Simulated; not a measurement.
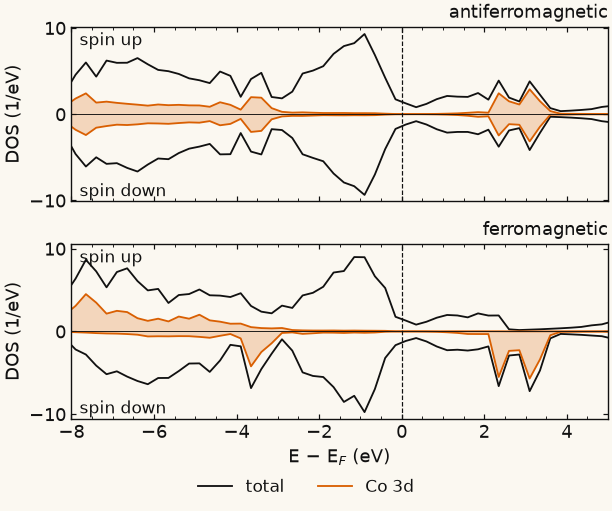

Spin-resolved densities of states of CoPd$_{2}$O$_{3}$, space group P1, 12 atoms in the cell, a cell with substituted atoms, in two magnetic states on the same cell (spin down negative; each from its own Fermi level). Level of theory: DFT with PBE, PAW plane waves, Ueff = 5.72 eV on Co d, spin-polarised, 2×5×6 k mesh, 420 eV cutoff, Gaussian smearing of 0.011 eV.

Q: How does the magnetic order change the electronic structure?

A: Antiferromagnetic: net moment 0.0 μB, local moments 6.0 μB in all, metal; ferromagnetic: net moment 6.0 μB, local moments 6.0 μB in all, metal.

Q: Which of these states is lowest in energy?

A: The two lowest lie within 1 meV an atom, the antiferromagnetic one lower, which is too close to call at this level.

The structure was built from a prototype or by substitution, so it need not be a known phase. The atoms aren't at rest in this cell (largest force 2.1 eV/Å), so the relaxed material can differ.

Timing: of two timed runs behind this (inputs of 12 atoms), the shorter took 1.8 min of wall time and the longer 1.9 min, on 2 threads (processor not recorded). The program was a development build.
